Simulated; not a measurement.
```yaml
crystal:
  periodic: [false, false, false]
  atoms:
    - {symbol: F, position_ang: [0.683275, 1.169527, 0.163834]}
    - {symbol: C, position_ang: [0.147458, -0.063496, 0.072439]}
    - {symbol: Br, position_ang: [-1.544936, -0.009897, -0.854982]}
    - {symbol: H, position_ang: [0.808097, -0.717132, -0.493077]}
    - {symbol: H, position_ang: [-0.063791, -0.490847, 1.169325]}
basis:
  gaussian: {orbitals: def2-TZVPP}
correlation: {method: ccsd_t}
```

Geometry: relaxed with PBE0-D4/def2-TZVP with one coordinate held away from its value at the minimum.

Describe the molecule in this file.

It has 5 atoms: 1 carbon, 2 hydrogen, 1 bromine and 1 fluorine (CH₂BrF). Its SMILES string is `FCBr`. Among its groups: C–F bond, C–Br bond. Coordination: 1 C tetrahedral.

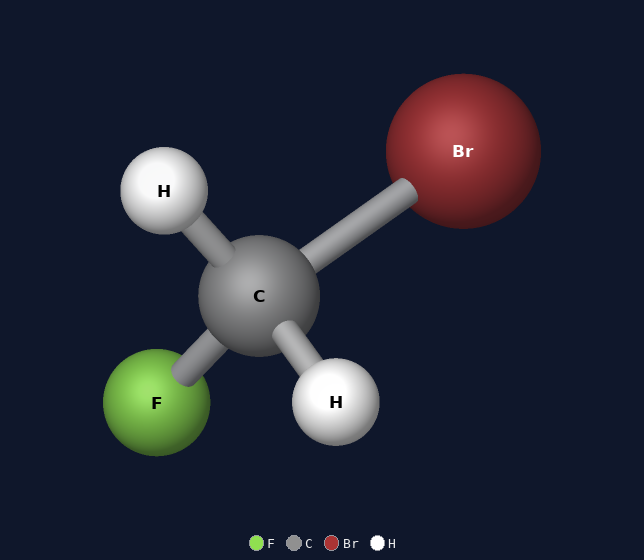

(Drawn from a calculation with the program.)

Timing: the run behind this (5 atoms in its input) took 15 s on 2 threads (processor not recorded). The program was a development build.
